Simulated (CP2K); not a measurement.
# SiPH3Cl (SMILES P[SiH]Cl) at AM1

Aim: the vertical doublet–quartet gap of SiPH3Cl at AM1, from 2 runs. Input form: an ASE script.

The results are computed with CP2K 2026.2.

2 further runs of the same task are left out: 2 that didn't finish.

### 1 Starting point

SiPH3Cl has 6 atoms, charge 0, and is taken as a doublet. SMILES: `P[SiH]Cl`. The coordinates come from a GFN2-xTB relaxation. This is one conformer, not always the lowest.

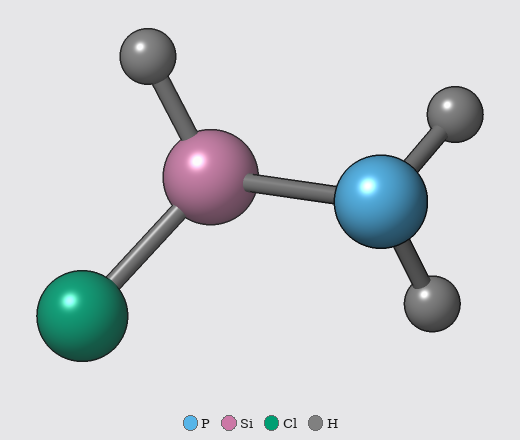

Viewed from a chosen angle; phosphorus blue, silicon pink, chlorine teal, hydrogen grey.

### 2 Energy and forces at AM1

Contents of cp2k_ase.py:

```python
import numpy as np
from ase import Atoms
from ase.calculators.cp2k import CP2K

atoms = Atoms(['P', 'Si', 'Cl', 'H', 'H', 'H'],
              positions=[(-0.416120, 0.339600, -1.149360),
                         (0.362920, -0.132060, 0.895920),
                         (1.453060, -1.845610, 0.820500),
                         (-1.414820, -0.622100, -1.156700),
                         (-1.279720, 1.333820, -0.722090),
                         (1.294660, 0.926350, 1.311730)])
atoms.set_cell([10.9, 11.2, 10.5])
atoms.center()
inp = """
&FORCE_EVAL
    METHOD QS
    &DFT
        CHARGE 0
        MULTIPLICITY 2
        UNRESTRICTED_KOHN_SHAM T
        &QS
            METHOD AM1
            EPS_DEFAULT 1.0E-10
            &SE
                &COULOMB
                    CUTOFF [angstrom] 50
                    RC_RANGE [angstrom] 0
                &END COULOMB
                &EXCHANGE
                    CUTOFF [angstrom] 50
                    RC_RANGE [angstrom] 0
                &END EXCHANGE
            &END SE
        &END QS
        &POISSON
            PERIODIC NONE
            POISSON_SOLVER ANALYTIC
        &END POISSON
        &SCF
            SCF_GUESS ATOMIC
            EPS_SCF 1.0E-07
            MAX_SCF 150
            ADDED_MOS 2
            &DIAGONALIZATION
                ALGORITHM STANDARD
            &END DIAGONALIZATION
            &MIXING
                METHOD DIRECT_P_MIXING
                ALPHA 0.4
            &END MIXING
        &END SCF
        &PRINT
            &MOMENTS
                PERIODIC F
                REFERENCE COM
                MAX_MOMENT 1
            &END MOMENTS
            &MO ON
                ENERGIES T
                OCCUPATION_NUMBERS T
                NDIGITS 6
                &EACH
                    QS_SCF 0
                &END EACH
                ADD_LAST NUMERIC
            &END MO
            &HIRSHFELD OFF
            &END HIRSHFELD
        &END PRINT
    &END DFT
    &SUBSYS
    &END SUBSYS
&END FORCE_EVAL
"""
cp2k = CP2K(command="cp2k.psmp -s", label="gas", inp=inp, basis_set=None, basis_set_file=None, potential_file=None, pseudo_potential=None, xc=None, cutoff=None, max_scf=None, charge=None, uks=False,
            force_eval_method=None, print_level="LOW", poisson_solver=None, stress_tensor=False)
atoms.calc = cp2k
print("E / eV:", round(atoms.get_potential_energy(), 6))
forces = atoms.get_forces()
print(np.array2string(forces, precision=5, suppress_small=True))
print("largest force / (eV/A): %.4f" % np.linalg.norm(forces, axis=1).max())
```

The run is started by

```
$ OMP_NUM_THREADS=1 python cp2k_ase.py
```

Output:

```text
E / eV: -626.467897
[[-1.08183  0.18303  0.32571]
 [ 0.80975 -0.04905 -0.2809 ]
 [-0.03441 -0.27229  0.29695]
 [ 0.35351  0.1483  -0.18037]
 [ 0.29855 -0.06204 -0.24185]
 [-0.34558  0.05205  0.08045]]
largest force / (eV/A): 1.1445
```

gas.out:

```text
CP2K| version string:                                       CP2K version 2026.2
 CP2K| Input file name                                                   gas.inp

[... 16 lines left out ...]
 *** WARNING in qs_kind_types.F:2264 :: Information provided in the input ***
[... 5 lines left out ...]
 *** WARNING in qs_kind_types.F:2264 :: Information provided in the input ***
[... 66 lines left out ...]
  Step     Update method      Time    Convergence         Total energy    Change
[... 35 lines left out ...]
  Total energy [eV]:                                         -626.46789723530242
[... 28 lines left out ...]
 SE_DIPOLE| Dipole type                                             non-periodic
[... 1 line left out ...]
 SE_DIPOLE| Moment [Debye]          2.64396826      -0.54957969      -2.73169250
[... 25 lines left out ...]
 dbcsr_finalize                     935 11.1    0.003    0.003    0.010    0.010
[... 2 lines left out ...]
 -------------------------------------------------------------------------------
```

Wall time 1.4 s (1 thread of Arm Neoverse N1, shared host); peak memory 0.13 GiB.

### 3 The quartet, same level

Contents of job.py:

```python
import numpy as np
from ase import Atoms
from ase.calculators.cp2k import CP2K

atoms = Atoms(['P', 'Si', 'Cl', 'H', 'H', 'H'],
              positions=[(-0.416120, 0.339600, -1.149360),
                         (0.362920, -0.132060, 0.895920),
                         (1.453060, -1.845610, 0.820500),
                         (-1.414820, -0.622100, -1.156700),
                         (-1.279720, 1.333820, -0.722090),
                         (1.294660, 0.926350, 1.311730)])
atoms.set_cell([10.9, 11.2, 10.5])
atoms.center()
cp2k_input = """
&FORCE_EVAL
 METHOD Quickstep
 &DFT
  MULTIPLICITY 4
  UNRESTRICTED_KOHN_SHAM T
  &QS
   METHOD AM1
   EPS_DEFAULT 1.0E-10
   &SE
    &COULOMB
     CUTOFF [angstrom] 50
     RC_RANGE [angstrom] 0
    &END COULOMB
    &EXCHANGE
     CUTOFF [angstrom] 50
     RC_RANGE [angstrom] 0
    &END EXCHANGE
   &END SE
  &END QS
  &POISSON
   PERIODIC NONE
   POISSON_SOLVER ANALYTIC
  &END POISSON
  &SCF
   SCF_GUESS ATOMIC
   EPS_SCF 1.0E-07
   MAX_SCF 40
   &OT
    MINIMIZER DIIS
    PRECONDITIONER FULL_ALL
   &END OT
   &OUTER_SCF
    EPS_SCF 1.0E-07
    MAX_SCF 8
   &END OUTER_SCF
  &END SCF
  &PRINT
   &MOMENTS
    PERIODIC F
    REFERENCE COM
    MAX_MOMENT 1
   &END MOMENTS
   &MO_CUBES
    NLUMO 5
    NHOMO -1
    WRITE_CUBE F
   &END MO_CUBES
   &HIRSHFELD OFF
   &END HIRSHFELD
  &END PRINT
 &END DFT
 &SUBSYS
 &END SUBSYS
&END FORCE_EVAL
"""
calc = CP2K(command="cp2k.psmp -s", label="molecule", inp=cp2k_input, basis_set=None, basis_set_file=None, potential_file=None, pseudo_potential=None, xc=None, cutoff=None, max_scf=None, charge=None, uks=False,
            force_eval_method=None, print_level="LOW", poisson_solver=None, stress_tensor=False)
atoms.calc = calc
print("E / eV:", round(atoms.get_potential_energy(), 6))
forces = atoms.get_forces()
print(np.array2string(forces, precision=5, suppress_small=True))
print("largest force / (eV/A): %.4f" % np.linalg.norm(forces, axis=1).max())
```

The run is started by

```
$ OMP_NUM_THREADS=1 python job.py
```

Output:

```text
E / eV: -623.991373
[[-2.16415  0.51481 -1.27093]
 [ 1.9759  -0.71334  2.06361]
 [-0.18365 -0.17537  0.17443]
 [ 0.40894  0.27454 -0.46354]
 [ 0.35878 -0.07312 -0.51295]
 [-0.39583  0.17248  0.00938]]
largest force / (eV/A): 2.9447
```

molecule.out:

```text
CP2K| version string:                                       CP2K version 2026.2
 CP2K| Input file name                                              molecule.inp

[... 16 lines left out ...]
 *** WARNING in qs_kind_types.F:2264 :: Information provided in the input ***
[... 8 lines left out ...]
 *** WARNING in qs_kind_types.F:2264 :: Information provided in the input ***
[... 94 lines left out ...]
  Heat of formation [kcal/mol]:                                42.60144385320832
[... 22 lines left out ...]
  *** SCF run converged in     9 steps ***
[... 11 lines left out ...]
  outer SCF iter =    2 RMS gradient =   0.62E-07 energy =        -22.9312620277
[... 3 lines left out ...]
 SE_DIPOLE| Moment [a.u.]           1.28883246      -0.51908168       0.32646768
[... 3 lines left out ...]
 *** WARNING in qs_scf_post_se.F:140 :: Printing of MO cube files not ***
[... 28 lines left out ...]
 -------------------------------------------------------------------------------
```

Run time: 2.4 s. Hardware: 1 thread of Arm Neoverse N1, shared host; peak memory 0.14 GiB.

### 4 Outcome

Level: AM1.

```
                                        quantity           value
                           doublet: total energy    -23.02227 Eh
                          doublet: dipole moment          3.84 D
     doublet: HOMO energy (highest over α and β)        -9.34 eV
      doublet: LUMO energy (lowest over α and β)        -1.62 eV
                      doublet: heat of formation  -14.5 kcal/mol
                           quartet: total energy    -22.93126 Eh
                          quartet: dipole moment          3.63 D
                      quartet: heat of formation   42.6 kcal/mol
vertical energy of the quartet above the doublet        2.477 eV
```

In words: At this shape the quartet lies 2.48 eV (239 kJ/mol) above the doublet.
